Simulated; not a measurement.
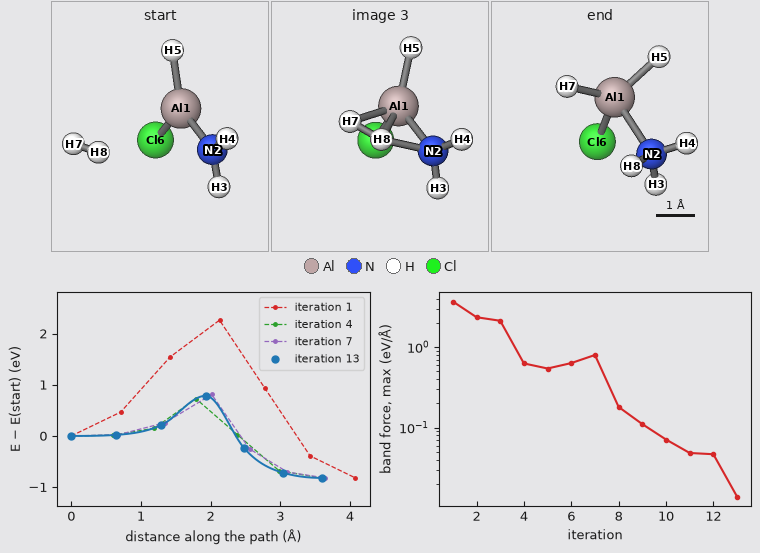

A nudged-elastic-band calculation for AlNH₅Cl, made up at the start of AlNH3Cl and H2. Images are numbered from 0 (start) to 6 (end). The plot follows the band through its iterations. A ball-and-stick model, seen from a free direction.

Method: RKS PBE0-D4/6-31G*. Settings: 5 movable images; climbing image; force threshold 0.03 eV/Å; iteration limit 60; starting path through a guess of the saddle point.

Judge this run.

Answer. The result is final at these settings. The band converged in 13 iterations. The largest component of the band force went from 3.7 to 0.014 eV/Å. The climbing image converged on the top of the path. Its vibrational analysis gives one imaginary mode (1278i cm⁻¹), as a transition state must have. The first iteration put the highest image at 2.26 eV. The energy climbs by 0.78 eV to image 3 and then falls by 1.60 eV, so the end point sits at −0.82 eV.

Limits of the set-up: the start holds two separate molecules, 3.0 Å apart at their closest, whose relative position is a soft coordinate.

The run took 2.7 min on 1 thread of Arm Neoverse V1, with other jobs on the host, peak memory 0.12 GiB.
